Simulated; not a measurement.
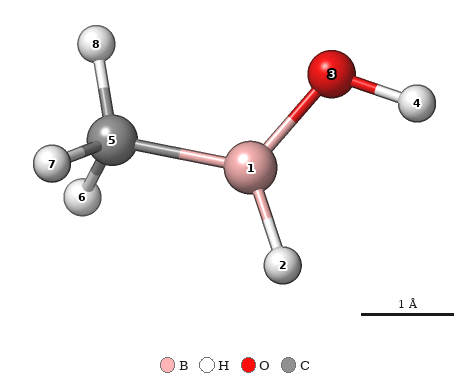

**Figure 1.** The input geometry (ball-and-stick view, seen at a tilt; atoms are numbered from 1 in the order of the input).

Molecular dynamics, with input and output: CH₅BO (part 1 of 3)

The run: molecular dynamics of CH₅BO. Method and program: RKS B3LYP-D4/STO-3G.

It belongs to a series of runs on one base structure; here: dynamics from the start. Figures and captions count atoms from 1; the log counts them from 0 in places.

**The program's output**
```
Engine: dft, aarch64-unknown-linux-gnu
Functional definition: B3LYP
  parameter a0 = 0.2
  parameter ax = 0.72
  parameter ac = 0.81
  exchange = (1 - a0 - ax)*slater_x + ax*b88_x + a0*exact_x
  correlation = (1 - ac)*vwn_rpa_c + ac*lyp_c
296 factors; integrals over basis functions are off by at most 1.8e-5 eV
mean field evaluation 1: about -3793.0462 eV, gradient 1.2e1 eV
mean field evaluation 2: about -3792.8510 eV, gradient 1.6e1 eV
mean field evaluation 4: about -3793.5316 eV, gradient 6.7e-1 eV
mean field evaluation 8: about -3793.4794 eV, gradient 8.8e-3 eV
mean field -3793.47939042 eV, -139.4077962851 hartree, gradient 3.3e-5 eV, S^2 0.000000; 0 other end points of the search recorded, 0 dependent functions left out
the calculation of the forces begins
reference -3793.47954929 eV, -139.4078021236 hartree; 12, 12 occupied and 8, 8 virtual orbitals, 296 factors
md step     0: t =     0.00 fs  T =   350.0 K  F+E_penalty+E_count = -3793.61621818 eV  E_kin = 0.361928 eV  (19 SCF iters)
these checks for a lower state are left out or cut short: starts, cluster_reference, orbital_swaps, neighbouring_geometries, increment
296 factors; integrals over basis functions are off by at most 1.8e-5 eV
mean field evaluation 16: about -3793.4760 eV, gradient 8.7e-5 eV
mean field -3793.47602184 eV, -139.4076724923 hartree, gradient 1.4e-5 eV, S^2 0.000000; 0 other end points of the search recorded, 0 dependent functions left out
the calculation of the forces begins
reference -3793.47618071 eV, -139.4076783304 hartree; 12, 12 occupied and 8, 8 virtual orbitals, 296 factors
md step     1: t =     0.25 fs  T =   341.2 K  F+E_penalty+E_count = -3793.61284589 eV  E_kin = 0.352857 eV  (25 SCF iters)
[... from here on the SCF iterations and repeated set-up lines of each step are left out, up to the last step ...]
md step     2: t =     0.50 fs  T =   338.9 K  F+E_penalty+E_count = -3793.60381102 eV  E_kin = 0.350451 eV  (19 SCF iters)
md step     3: t =     0.75 fs  T =   320.2 K  F+E_penalty+E_count = -3793.59044004 eV  E_kin = 0.331095 eV  (19 SCF iters)
md step     4: t =     1.00 fs  T =   316.2 K  F+E_penalty+E_count = -3793.57377144 eV  E_kin = 0.326934 eV  (19 SCF iters)
md step     5: t =     1.25 fs  T =   303.7 K  F+E_penalty+E_count = -3793.55497416 eV  E_kin = 0.314024 eV  (19 SCF iters)
md step     6: t =     1.50 fs  T =   290.5 K  F+E_penalty+E_count = -3793.53633475 eV  E_kin = 0.300439 eV  (19 SCF iters)
md step     7: t =     1.75 fs  T =   264.5 K  F+E_penalty+E_count = -3793.52003146 eV  E_kin = 0.273485 eV  (19 SCF iters)
md step     8: t =     2.00 fs  T =   255.4 K  F+E_penalty+E_count = -3793.50719273 eV  E_kin = 0.264117 eV  (19 SCF iters)
md step     9: t =     2.25 fs  T =   251.7 K  F+E_penalty+E_count = -3793.49828872 eV  E_kin = 0.260292 eV  (19 SCF iters)
md step    10: t =     2.50 fs  T =   247.8 K  F+E_penalty+E_count = -3793.49424602 eV  E_kin = 0.256265 eV  (19 SCF iters)
md step    11: t =     2.75 fs  T =   252.0 K  F+E_penalty+E_count = -3793.49458707 eV  E_kin = 0.260581 eV  (19 SCF iters)
md step    12: t =     3.00 fs  T =   234.8 K  F+E_penalty+E_count = -3793.49776674 eV  E_kin = 0.242773 eV  (19 SCF iters)
md step    13: t =     3.25 fs  T =   250.3 K  F+E_penalty+E_count = -3793.50302649 eV  E_kin = 0.258829 eV  (20 SCF iters)
md step    14: t =     3.50 fs  T =   246.5 K  F+E_penalty+E_count = -3793.50865960 eV  E_kin = 0.254899 eV  (19 SCF iters)
md step    15: t =     3.75 fs  T =   263.5 K  F+E_penalty+E_count = -3793.51391011 eV  E_kin = 0.272455 eV  (19 SCF iters)
md step    16: t =     4.00 fs  T =   274.1 K  F+E_penalty+E_count = -3793.51768729 eV  E_kin = 0.283415 eV  (20 SCF iters)
md step    17: t =     4.25 fs  T =   298.8 K  F+E_penalty+E_count = -3793.51859404 eV  E_kin = 0.308939 eV  (20 SCF iters)
md step    18: t =     4.50 fs  T =   280.5 K  F+E_penalty+E_count = -3793.51591449 eV  E_kin = 0.290101 eV  (19 SCF iters)
md step    19: t =     4.75 fs  T =   281.3 K  F+E_penalty+E_count = -3793.51010045 eV  E_kin = 0.290934 eV  (20 SCF iters)
md step    20: t =     5.00 fs  T =   289.5 K  F+E_penalty+E_count = -3793.50157113 eV  E_kin = 0.299394 eV  (20 SCF iters)
md step    21: t =     5.25 fs  T =   284.8 K  F+E_penalty+E_count = -3793.49030754 eV  E_kin = 0.294534 eV  (21 SCF iters)
md step    22: t =     5.50 fs  T =   287.6 K  F+E_penalty+E_count = -3793.47672014 eV  E_kin = 0.297405 eV  (20 SCF iters)
md step    23: t =     5.75 fs  T =   294.5 K  F+E_penalty+E_count = -3793.46070387 eV  E_kin = 0.304513 eV  (19 SCF iters)
md step    24: t =     6.00 fs  T =   290.9 K  F+E_penalty+E_count = -3793.44355698 eV  E_kin = 0.300799 eV  (19 SCF iters)
md step    25: t =     6.25 fs  T =   287.1 K  F+E_penalty+E_count = -3793.42724536 eV  E_kin = 0.296890 eV  (20 SCF iters)
md step    26: t =     6.50 fs  T =   275.0 K  F+E_penalty+E_count = -3793.41310879 eV  E_kin = 0.284406 eV  (20 SCF iters)
md step    27: t =     6.75 fs  T =   258.5 K  F+E_penalty+E_count = -3793.40225787 eV  E_kin = 0.267303 eV  (20 SCF iters)
md step    28: t =     7.00 fs  T =   262.9 K  F+E_penalty+E_count = -3793.39559275 eV  E_kin = 0.271900 eV  (21 SCF iters)
md step    29: t =     7.25 fs  T =   257.4 K  F+E_penalty+E_count = -3793.39410453 eV  E_kin = 0.266220 eV  (21 SCF iters)
md step    30: t =     7.50 fs  T =   256.2 K  F+E_penalty+E_count = -3793.39844236 eV  E_kin = 0.264905 eV  (20 SCF iters)
md step    31: t =     7.75 fs  T =   250.9 K  F+E_penalty+E_count = -3793.40837019 eV  E_kin = 0.259461 eV  (19 SCF iters)
md step    32: t =     8.00 fs  T =   263.2 K  F+E_penalty+E_count = -3793.42328290 eV  E_kin = 0.272136 eV  (19 SCF iters)
md step    33: t =     8.25 fs  T =   260.1 K  F+E_penalty+E_count = -3793.44169377 eV  E_kin = 0.269001 eV  (19 SCF iters)
md step    34: t =     8.50 fs  T =   279.1 K  F+E_penalty+E_count = -3793.46177925 eV  E_kin = 0.288636 eV  (19 SCF iters)
md step    35: t =     8.75 fs  T =   295.7 K  F+E_penalty+E_count = -3793.48104184 eV  E_kin = 0.305767 eV  (20 SCF iters)
md step    36: t =     9.00 fs  T =   312.2 K  F+E_penalty+E_count = -3793.49694517 eV  E_kin = 0.322843 eV  (20 SCF iters)
md step    37: t =     9.25 fs  T =   314.9 K  F+E_penalty+E_count = -3793.50810821 eV  E_kin = 0.325653 eV  (20 SCF iters)
md step    38: t =     9.50 fs  T =   301.1 K  F+E_penalty+E_count = -3793.51354945 eV  E_kin = 0.311327 eV  (19 SCF iters)
md step    39: t =     9.75 fs  T =   304.0 K  F+E_penalty+E_count = -3793.51314568 eV  E_kin = 0.314381 eV  (19 SCF iters)
md step    40: t =    10.00 fs  T =   299.8 K  F+E_penalty+E_count = -3793.50658341 eV  E_kin = 0.310016 eV  (20 SCF iters)
md step    41: t =    10.25 fs  T =   279.4 K  F+E_penalty+E_count = -3793.49552797 eV  E_kin = 0.288939 eV  (19 SCF iters)
md step    42: t =    10.50 fs  T =   262.9 K  F+E_penalty+E_count = -3793.48205646 eV  E_kin = 0.271813 eV  (19 SCF iters)
md step    43: t =    10.75 fs  T =   256.3 K  F+E_penalty+E_count = -3793.46654546 eV  E_kin = 0.264992 eV  (19 SCF iters)
md step    44: t =    11.00 fs  T =   233.1 K  F+E_penalty+E_count = -3793.45038840 eV  E_kin = 0.241059 eV  (20 SCF iters)
md step    45: t =    11.25 fs  T =   216.5 K  F+E_penalty+E_count = -3793.43639379 eV  E_kin = 0.223916 eV  (19 SCF iters)
md step    46: t =    11.50 fs  T =   207.0 K  F+E_penalty+E_count = -3793.42564900 eV  E_kin = 0.214101 eV  (19 SCF iters)
md step    47: t =    11.75 fs  T =   191.5 K  F+E_penalty+E_count = -3793.41886155 eV  E_kin = 0.198066 eV  (19 SCF iters)
md step    48: t =    12.00 fs  T =   190.1 K  F+E_penalty+E_count = -3793.41708292 eV  E_kin = 0.196576 eV  (20 SCF iters)
md step    49: t =    12.25 fs  T =   207.4 K  F+E_penalty+E_count = -3793.42017191 eV  E_kin = 0.214520 eV  (20 SCF iters)
md step    50: t =    12.50 fs  T =   213.7 K  F+E_penalty+E_count = -3793.42805784 eV  E_kin = 0.221009 eV  (21 SCF iters)
md step    51: t =    12.75 fs  T =   212.1 K  F+E_penalty+E_count = -3793.43842073 eV  E_kin = 0.219326 eV  (21 SCF iters)
md step    52: t =    13.00 fs  T =   229.4 K  F+E_penalty+E_count = -3793.44964427 eV  E_kin = 0.237237 eV  (21 SCF iters)
md step    53: t =    13.25 fs  T =   233.7 K  F+E_penalty+E_count = -3793.46114979 eV  E_kin = 0.241697 eV  (20 SCF iters)
md step    54: t =    13.50 fs  T =   238.6 K  F+E_penalty+E_count = -3793.47224846 eV  E_kin = 0.246724 eV  (19 SCF iters)
md step    55: t =    13.75 fs  T =   257.3 K  F+E_penalty+E_count = -3793.48204706 eV  E_kin = 0.266028 eV  (18 SCF iters)
md step    56: t =    14.00 fs  T =   265.0 K  F+E_penalty+E_count = -3793.48902010 eV  E_kin = 0.273983 eV  (19 SCF iters)
md step    57: t =    14.25 fs  T =   270.0 K  F+E_penalty+E_count = -3793.49102882 eV  E_kin = 0.279202 eV  (18 SCF iters)
md step    58: t =    14.50 fs  T =   268.3 K  F+E_penalty+E_count = -3793.48679311 eV  E_kin = 0.277409 eV  (19 SCF iters)
md step    59: t =    14.75 fs  T =   252.1 K  F+E_penalty+E_count = -3793.47647985 eV  E_kin = 0.260716 eV  (20 SCF iters)
md step    60: t =    15.00 fs  T =   239.1 K  F+E_penalty+E_count = -3793.46119123 eV  E_kin = 0.247231 eV  (20 SCF iters)
md step    61: t =    15.25 fs  T =   207.8 K  F+E_penalty+E_count = -3793.44331638 eV  E_kin = 0.214836 eV  (20 SCF iters)
md step    62: t =    15.50 fs  T =   186.8 K  F+E_penalty+E_count = -3793.42437216 eV  E_kin = 0.193191 eV  (20 SCF iters)
md step    63: t =    15.75 fs  T =   163.2 K  F+E_penalty+E_count = -3793.40534062 eV  E_kin = 0.168737 eV  (20 SCF iters)
md step    64: t =    16.00 fs  T =   143.8 K  F+E_penalty+E_count = -3793.38884332 eV  E_kin = 0.148708 eV  (19 SCF iters)
md step    65: t =    16.25 fs  T =   126.1 K  F+E_penalty+E_count = -3793.37700970 eV  E_kin = 0.130369 eV  (19 SCF iters)
md step    66: t =    16.50 fs  T =   117.0 K  F+E_penalty+E_count = -3793.37031300 eV  E_kin = 0.120950 eV  (19 SCF iters)
md step    67: t =    16.75 fs  T =   107.0 K  F+E_penalty+E_count = -3793.36886725 eV  E_kin = 0.110692 eV  (20 SCF iters)
md step    68: t =    17.00 fs  T =   107.3 K  F+E_penalty+E_count = -3793.37278121 eV  E_kin = 0.110981 eV  (19 SCF iters)
md step    69: t =    17.25 fs  T =   110.9 K  F+E_penalty+E_count = -3793.38087200 eV  E_kin = 0.114726 eV  (20 SCF iters)
md step    70: t =    17.50 fs  T =   125.3 K  F+E_penalty+E_count = -3793.39146685 eV  E_kin = 0.129551 eV  (19 SCF iters)
md step    71: t =    17.75 fs  T =   142.8 K  F+E_penalty+E_count = -3793.40393804 eV  E_kin = 0.147668 eV  (19 SCF iters)
md step    72: t =    18.00 fs  T =   162.6 K  F+E_penalty+E_count = -3793.41683983 eV  E_kin = 0.168125 eV  (19 SCF iters)
md step    73: t =    18.25 fs  T =   160.3 K  F+E_penalty+E_count = -3793.42805369 eV  E_kin = 0.165768 eV  (19 SCF iters)
md step    74: t =    18.50 fs  T =   173.5 K  F+E_penalty+E_count = -3793.43599346 eV  E_kin = 0.179446 eV  (19 SCF iters)
md step    75: t =    18.75 fs  T =   197.5 K  F+E_penalty+E_count = -3793.43938817 eV  E_kin = 0.204227 eV  (19 SCF iters)
md step    76: t =    19.00 fs  T =   204.9 K  F+E_penalty+E_count = -3793.43780254 eV  E_kin = 0.211914 eV  (19 SCF iters)
md step    77: t =    19.25 fs  T =   201.2 K  F+E_penalty+E_count = -3793.43204448 eV  E_kin = 0.208015 eV  (19 SCF iters)
md step    78: t =    19.50 fs  T =   187.1 K  F+E_penalty+E_count = -3793.42222223 eV  E_kin = 0.193498 eV  (18 SCF iters)
md step    79: t =    19.75 fs  T =   195.6 K  F+E_penalty+E_count = -3793.40839514 eV  E_kin = 0.202266 eV  (18 SCF iters)
md step    80: t =    20.00 fs  T =   186.0 K  F+E_penalty+E_count = -3793.39201382 eV  E_kin = 0.192298 eV  (19 SCF iters)
md step    81: t =    20.25 fs  T =   185.9 K  F+E_penalty+E_count = -3793.37550543 eV  E_kin = 0.192275 eV  (19 SCF iters)
md step    82: t =    20.50 fs  T =   169.7 K  F+E_penalty+E_count = -3793.36072923 eV  E_kin = 0.175496 eV  (20 SCF iters)
md step    83: t =    20.75 fs  T =   165.0 K  F+E_penalty+E_count = -3793.34908104 eV  E_kin = 0.170605 eV  (19 SCF iters)
md step    84: t =    21.00 fs  T =   161.0 K  F+E_penalty+E_count = -3793.34238145 eV  E_kin = 0.166492 eV  (19 SCF iters)
md step    85: t =    21.25 fs  T =   160.3 K  F+E_penalty+E_count = -3793.34014902 eV  E_kin = 0.165794 eV  (19 SCF iters)
md step    86: t =    21.50 fs  T =   171.9 K  F+E_penalty+E_count = -3793.34208721 eV  E_kin = 0.177787 eV  (19 SCF iters)
md step    87: t =    21.75 fs  T =   192.3 K  F+E_penalty+E_count = -3793.34887227 eV  E_kin = 0.198886 eV  (19 SCF iters)
md step    88: t =    22.00 fs  T =   196.8 K  F+E_penalty+E_count = -3793.35860697 eV  E_kin = 0.203483 eV  (19 SCF iters)
md step    89: t =    22.25 fs  T =   211.4 K  F+E_penalty+E_count = -3793.37068069 eV  E_kin = 0.218607 eV  (19 SCF iters)
md step    90: t =    22.50 fs  T =   232.1 K  F+E_penalty+E_count = -3793.38478339 eV  E_kin = 0.240029 eV  (19 SCF iters)
md step    91: t =    22.75 fs  T =   228.4 K  F+E_penalty+E_count = -3793.39959571 eV  E_kin = 0.236211 eV  (20 SCF iters)
md step    92: t =    23.00 fs  T =   250.5 K  F+E_penalty+E_count = -3793.41533792 eV  E_kin = 0.258993 eV  (19 SCF iters)
md step    93: t =    23.25 fs  T =   284.6 K  F+E_penalty+E_count = -3793.43141326 eV  E_kin = 0.294324 eV  (19 SCF iters)
md step    94: t =    23.50 fs  T =   293.5 K  F+E_penalty+E_count = -3793.44626275 eV  E_kin = 0.303484 eV  (20 SCF iters)
md step    95: t =    23.75 fs  T =   327.2 K  F+E_penalty+E_count = -3793.45840552 eV  E_kin = 0.338316 eV  (19 SCF iters)
md step    96: t =    24.00 fs  T =   340.9 K  F+E_penalty+E_count = -3793.46645765 eV  E_kin = 0.352548 eV  (19 SCF iters)
md step    97: t =    24.25 fs  T =   345.0 K  F+E_penalty+E_count = -3793.46895120 eV  E_kin = 0.356783 eV  (19 SCF iters)
md step    98: t =    24.50 fs  T =   349.3 K  F+E_penalty+E_count = -3793.46536433 eV  E_kin = 0.361177 eV  (19 SCF iters)
md step    99: t =    24.75 fs  T =   345.5 K  F+E_penalty+E_count = -3793.45654801 eV  E_kin = 0.357291 eV  (19 SCF iters)
md step   100: t =    25.00 fs  T =   343.0 K  F+E_penalty+E_count = -3793.44391165 eV  E_kin = 0.354715 eV  (18 SCF iters)
md step   101: t =    25.25 fs  T =   324.6 K  F+E_penalty+E_count = -3793.42869266 eV  E_kin = 0.335615 eV  (19 SCF iters)
md step   102: t =    25.50 fs  T =   310.4 K  F+E_penalty+E_count = -3793.41240054 eV  E_kin = 0.321013 eV  (19 SCF iters)
md step   103: t =    25.75 fs  T =   288.9 K  F+E_penalty+E_count = -3793.39837476 eV  E_kin = 0.298773 eV  (20 SCF iters)
md step   104: t =    26.00 fs  T =   286.5 K  F+E_penalty+E_count = -3793.38905681 eV  E_kin = 0.296288 eV  (20 SCF iters)
md step   105: t =    26.25 fs  T =   284.0 K  F+E_penalty+E_count = -3793.38391036 eV  E_kin = 0.293644 eV  (19 SCF iters)
md step   106: t =    26.50 fs  T =   300.8 K  F+E_penalty+E_count = -3793.38389699 eV  E_kin = 0.311011 eV  (19 SCF iters)
md step   107: t =    26.75 fs  T =   310.4 K  F+E_penalty+E_count = -3793.39027450 eV  E_kin = 0.321000 eV  (21 SCF iters)
md step   108: t =    27.00 fs  T =   326.9 K  F+E_penalty+E_count = -3793.40141593 eV  E_kin = 0.338011 eV  (20 SCF iters)
md step   109: t =    27.25 fs  T =   353.2 K  F+E_penalty+E_count = -3793.41530125 eV  E_kin = 0.365278 eV  (19 SCF iters)
md step   110: t =    27.50 fs  T =   371.8 K  F+E_penalty+E_count = -3793.43119491 eV  E_kin = 0.384469 eV  (19 SCF iters)
md step   111: t =    27.75 fs  T =   378.7 K  F+E_penalty+E_count = -3793.44768292 eV  E_kin = 0.391572 eV  (19 SCF iters)
md step   112: t =    28.00 fs  T =   392.3 K  F+E_penalty+E_count = -3793.46283524 eV  E_kin = 0.405701 eV  (19 SCF iters)
md step   113: t =    28.25 fs  T =   405.4 K  F+E_penalty+E_count = -3793.47380387 eV  E_kin = 0.419167 eV  (25 SCF iters)
md step   114: t =    28.50 fs  T =   416.8 K  F+E_penalty+E_count = -3793.47991266 eV  E_kin = 0.431045 eV  (25 SCF iters)
md step   115: t =    28.75 fs  T =   409.0 K  F+E_penalty+E_count = -3793.48114053 eV  E_kin = 0.422966 eV  (25 SCF iters)
md step   116: t =    29.00 fs  T =   398.5 K  F+E_penalty+E_count = -3793.47722906 eV  E_kin = 0.412046 eV  (25 SCF iters)
md step   117: t =    29.25 fs  T =   392.7 K  F+E_penalty+E_count = -3793.47004958 eV  E_kin = 0.406056 eV  (25 SCF iters)
md step   118: t =    29.50 fs  T =   374.4 K  F+E_penalty+E_count = -3793.46022624 eV  E_kin = 0.387153 eV  (25 SCF iters)
md step   119: t =    29.75 fs  T =   357.5 K  F+E_penalty+E_count = -3793.44739240 eV  E_kin = 0.369665 eV  (25 SCF iters)
md step   120: t =    30.00 fs  T =   331.3 K  F+E_penalty+E_count = -3793.43243854 eV  E_kin = 0.342595 eV  (25 SCF iters)
md step   121: t =    30.25 fs  T =   299.6 K  F+E_penalty+E_count = -3793.41684354 eV  E_kin = 0.309810 eV  (20 SCF iters)
md step   122: t =    30.50 fs  T =   275.7 K  F+E_penalty+E_count = -3793.40176320 eV  E_kin = 0.285132 eV  (19 SCF iters)
md step   123: t =    30.75 fs  T =   257.9 K  F+E_penalty+E_count = -3793.38828140 eV  E_kin = 0.266686 eV  (19 SCF iters)
md step   124: t =    31.00 fs  T =   243.9 K  F+E_penalty+E_count = -3793.37794117 eV  E_kin = 0.252249 eV  (19 SCF iters)
md step   125: t =    31.25 fs  T =   229.4 K  F+E_penalty+E_count = -3793.37085551 eV  E_kin = 0.237204 eV  (19 SCF iters)
md step   126: t =    31.50 fs  T =   231.4 K  F+E_penalty+E_count = -3793.36783764 eV  E_kin = 0.239301 eV  (19 SCF iters)
md step   127: t =    31.75 fs  T =   228.4 K  F+E_penalty+E_count = -3793.37035120 eV  E_kin = 0.236163 eV  (20 SCF iters)
md step   128: t =    32.00 fs  T =   228.9 K  F+E_penalty+E_count = -3793.37660781 eV  E_kin = 0.236690 eV  (19 SCF iters)
md step   129: t =    32.25 fs  T =   237.6 K  F+E_penalty+E_count = -3793.38537078 eV  E_kin = 0.245670 eV  (19 SCF iters)
md step   130: t =    32.50 fs  T =   248.2 K  F+E_penalty+E_count = -3793.39611853 eV  E_kin = 0.256670 eV  (18 SCF iters)
md step   131: t =    32.75 fs  T =   262.9 K  F+E_penalty+E_count = -3793.40803347 eV  E_kin = 0.271812 eV  (19 SCF iters)
md step   132: t =    33.00 fs  T =   283.2 K  F+E_penalty+E_count = -3793.42000343 eV  E_kin = 0.292831 eV  (19 SCF iters)
md step   133: t =    33.25 fs  T =   298.5 K  F+E_penalty+E_count = -3793.43052737 eV  E_kin = 0.308683 eV  (19 SCF iters)
md step   134: t =    33.50 fs  T =   296.7 K  F+E_penalty+E_count = -3793.43789229 eV  E_kin = 0.306787 eV  (19 SCF iters)
md step   135: t =    33.75 fs  T =   280.0 K  F+E_penalty+E_count = -3793.44120413 eV  E_kin = 0.289580 eV  (18 SCF iters)
md step   136: t =    34.00 fs  T =   271.6 K  F+E_penalty+E_count = -3793.44115643 eV  E_kin = 0.280879 eV  (19 SCF iters)
md step   137: t =    34.25 fs  T =   269.4 K  F+E_penalty+E_count = -3793.43763712 eV  E_kin = 0.278546 eV  (19 SCF iters)
md step   138: t =    34.50 fs  T =   246.6 K  F+E_penalty+E_count = -3793.43019244 eV  E_kin = 0.255050 eV  (19 SCF iters)
md step   139: t =    34.75 fs  T =   242.8 K  F+E_penalty+E_count = -3793.41944000 eV  E_kin = 0.251024 eV  (19 SCF iters)
md step   140: t =    35.00 fs  T =   226.4 K  F+E_penalty+E_count = -3793.40597751 eV  E_kin = 0.234092 eV  (19 SCF iters)
md step   141: t =    35.25 fs  T =   209.7 K  F+E_penalty+E_count = -3793.39079074 eV  E_kin = 0.216877 eV  (19 SCF iters)
md step   142: t =    35.50 fs  T =   200.9 K  F+E_penalty+E_count = -3793.37610280 eV  E_kin = 0.207775 eV  (19 SCF iters)
md step   143: t =    35.75 fs  T =   187.5 K  F+E_penalty+E_count = -3793.36351663 eV  E_kin = 0.193922 eV  (20 SCF iters)
md step   144: t =    36.00 fs  T =   173.6 K  F+E_penalty+E_count = -3793.35420644 eV  E_kin = 0.179561 eV  (19 SCF iters)
md step   145: t =    36.25 fs  T =   175.2 K  F+E_penalty+E_count = -3793.34986782 eV  E_kin = 0.181121 eV  (19 SCF iters)
md step   146: t =    36.50 fs  T =   161.1 K  F+E_penalty+E_count = -3793.35243719 eV  E_kin = 0.166540 eV  (19 SCF iters)
md step   147: t =    36.75 fs  T =   154.2 K  F+E_penalty+E_count = -3793.36171660 eV  E_kin = 0.159476 eV  (19 SCF iters)
md step   148: t =    37.00 fs  T =   168.7 K  F+E_penalty+E_count = -3793.37565369 eV  E_kin = 0.174417 eV  (19 SCF iters)
md step   149: t =    37.25 fs  T =   188.4 K  F+E_penalty+E_count = -3793.39345446 eV  E_kin = 0.194839 eV  (19 SCF iters)
these checks for a lower state are left out or cut short: starts, cluster_reference, orbital_swaps, neighbouring_geometries, increment
296 factors; integrals over basis functions are off by at most 2.1e-5 eV
mean field -3793.27566199 eV, -139.4003094036 hartree, gradient 8.2e-6 eV, S^2 0.000000; 0 other end points of the search recorded, 0 dependent functions left out
the calculation of the forces begins
reference -3793.27582043 eV, -139.4003152260 hartree; 12, 12 occupied and 8, 8 virtual orbitals, 296 factors
296 factors; integrals over basis functions are off by at most 2.1e-5 eV
mean field evaluation 1024: about -3793.3277 eV, gradient 6.0e-2 eV
mean field -3793.27566199 eV, -139.4003094036 hartree, gradient 8.2e-6 eV, S^2 0.000000; 1 other end points of the search recorded, 0 dependent functions left out
the calculation of the forces begins
reference -3793.27582043 eV, -139.4003152260 hartree; 12, 12 occupied and 8, 8 virtual orbitals, 296 factors
md step   150: t =    37.50 fs  T =   217.8 K  F+E_penalty+E_count = -3793.41296171 eV  E_kin = 0.225270 eV  (20 SCF iters)
```

Time and hardware: the B3LYP-D4/STO-3G dynamics run behind this (8 atoms in its input) took 96 s (wall time) on one thread of Arm Neoverse V2, with a peak memory of 0.075 GiB. The command was `dft run input.yaml --threads 1 --pin off --max-ram 2048MiB --backend cpu --events-out ev --progress --plain --runs-dir out`. The host was shared with other jobs. The program was a development build.
